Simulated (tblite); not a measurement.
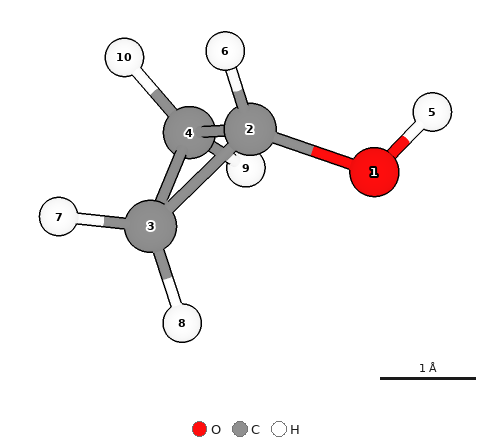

The structure as given in the input (ball-and-stick view, seen at a tilt; atoms are numbered from 1 in the order of the input).

**Run report: C₃H₆O, frequency calculation**

The run: frequency calculation of C₃H₆O (cyclopropanol), SMILES OC1CC1. Method and program: GFN2-xTB harmonic vibrations, gas phase (tblite 0.8.0).

**Input**
```
{"job": {"kind": "ir", "xc": "GFN2-xTB", "basis": "xTB"}, "charge": 0, "multiplicity": 1}
O      1.256623    -1.015578    -0.634117
C      0.373282    -0.462849     0.289380
C     -1.030208    -0.214769    -0.161208
C     -0.115473     0.945373     0.107100
H      2.125745    -0.611609    -0.530389
H      0.530077    -0.815508     1.307533
H     -1.834763    -0.416667     0.527881
H     -1.257130    -0.443260    -1.190103
H      0.253498     1.494199    -0.746108
H     -0.283885     1.549975     0.984974
```

The first line tells a small driver script what to run in tblite; the rest is the geometry in Å.

Machine: 1 CPU thread, shared host.

Run as:
```bash
OMP_NUM_THREADS=1 python <driver script> task.json out
```

**What the program printed**
```
mode    cm-1     km/mol
  1     233.8    160.09
  2     377.8      9.57
  3     406.6      8.55
  4     792.4      2.18
  5     850.0      0.95
  6     855.6     16.76
  7     961.2     11.68
  8    1020.5      6.35
  9    1065.5      1.71
 10    1077.5      6.53
 11    1088.4      0.70
 12    1152.0      0.88
 13    1168.1     35.16
 14    1234.2    152.48
 15    1268.1      3.00
 16    1366.2     25.37
 17    1421.0      0.34
 18    1475.9     15.60
 19    2961.5     64.20
 20    3088.3     21.78
 21    3097.2     10.93
 22    3102.8     22.35
 23    3124.3     41.79
 24    3527.7      7.26
ZPE 219.614  H(298)-E 233.730  G(298)-E 150.419 kJ/mol  S 279.43 J/(mol K)
```

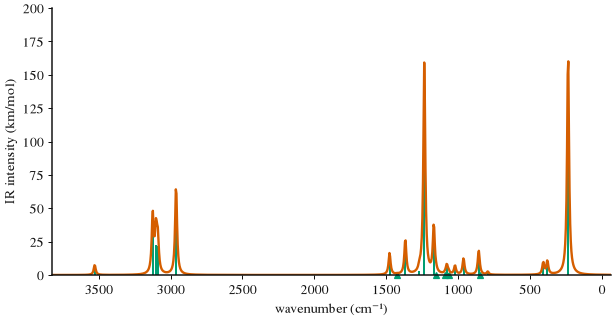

Harmonic infrared spectrum, unscaled: sticks (degenerate modes added up, dark ones marked on the axis) with a Lorentzian envelope of 16 cm⁻¹ full width, scaled to the tallest stick. 24 modes from 234 to 3528 cm⁻¹, none imaginary. The strongest line is at 234 cm⁻¹ (160 km/mol).

**Key numbers**

| quantity | value |
| --- | --- |
| outcome | converged |
| total energy | −367.5930 eV |
| zero-point energy | 52.4890 kcal/mol |
| peak memory | 0.19 GiB |

The GFN2-xTB harmonic vibrations run behind this (10 atoms in its input) took 0.12 s on one thread of Arm Neoverse V2. The machine was shared, so the time is rough.
